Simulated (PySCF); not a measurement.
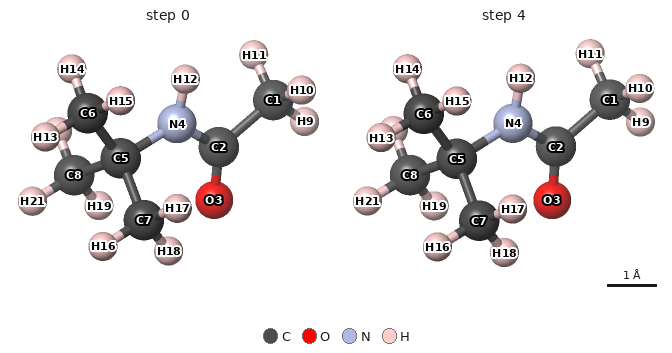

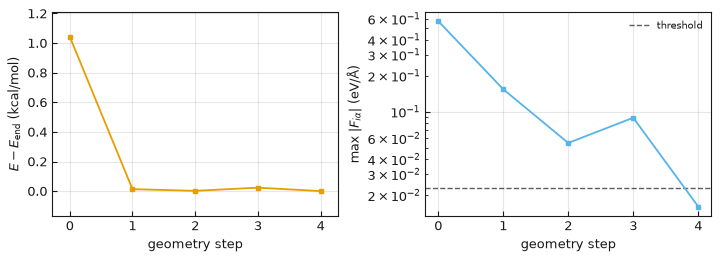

First and last geometry of a relaxation of C$_{6}$H$_{13}$NO, with the history of the run. A ball-and-stick model, seen at a tilt.

The start comes from GFN2-xTB.

Computed with PBE0-D3(BJ)/def2-SVP geometry optimisation, gas phase (PySCF). 

Q: Read the history and describe the run.

A: It converged. An H atom moves most after the best rigid fit: 0.065 Å. Largest moves by element: H 0.065 Å, O 0.055 Å, C 0.031 Å, N 0.013 Å. Among the contacts that change: C–H 1.088 → 1.102 Å, C–N 1.352 → 1.360 Å, C–O 1.212 → 1.217 Å. After 4 geometry steps the energy has fallen by 1.04 kcal/mol. The largest force component goes from 0.57 to 0.016 eV/Å.

Timing: the PBE0-D3(BJ)/def2-SVP geometry optimisation behind this (21 atoms in its input) took 2.1 min of wall time on one thread (processor not recorded).
